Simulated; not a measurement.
AsP (honeycomb bilayer), computed twice by G0W0.

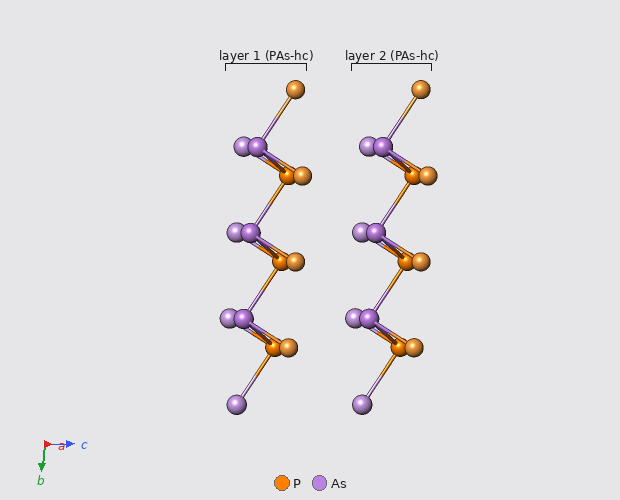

The structure (phosphorus orange, arsenic purple). 1×3×1 cells are drawn. Some periodic images of atoms are drawn too.

The cell holds 4 atoms: 2 P and 2 As. Cell: a = 3.429 Å, b = 3.429 Å, c = 34.600 Å, α = 90.0°, β = 90.0°, γ = 120.0°. Regions: layer 1 (PAs-hc), 2 atoms (1 P and 1 As); layer 2 (PAs-hc), 2 atoms (1 P and 1 As). Vacuum lies along c.

```xyz
4
Lattice="3.4292 0.0000 0.0000 -1.7146 2.9698 0.0000 0.0000 0.0000 34.6000" Properties=species:S:1:pos:R:3
P     0.0000    1.9798   15.7774
As    1.7146    0.9899   14.4548
P     0.0000    1.9798   20.1452
As    1.7146    0.9899   18.8229
```

The structure was relaxed with PBE-D3(BJ). The runs that relaxed it are not among those shown.

The first (start PBE, 6×6×1 mesh, 519 empty bands, screening to 75 eV, PAW set soft_1 files; 4 threads of Arm Neoverse V1, shared host) gave, on its mesh: starting gap 0.83 eV, G0W0 gap 1.60 eV, mean of 1 + 4πα/V (set by the cell height) 3.49, 6.8 min.

Question: The second changes empty bands from 519 to 210 and screening cutoff (eV) from 75.0 to 41. What does it give?

It gave: starting gap 0.83 eV, G0W0 gap 1.46 eV, mean of 1 + 4πα/V (set by the cell height) 3.60, 70 s. The G0W0 gap moves by −0.15 eV, −0.0001 eV from the start and −0.15 eV from the correction.

Limits: not at the basis limit; coarse mesh for a sheet; no spin-orbit coupling.

[Paths, hosts, dates, memory and timing lines, banners, echoed tables and standing remarks are left out of the program output.]

[Logs are printed without paths, hosts, clocks, repeated set-up lines and the standing remarks that a program may print on its own settings, such as how far it seeks lower states.]

[Runs of the session that timed out or met a known fault of the program may be left out.]

[Cells called generated may have been cut or substituted from an entry of the Crystallography Open Database or the Materials Project.]

[Hosts, paths, dates, database ids (printed as entryN), source tags and the programs' standing remarks are cut or masked in the printed files.]
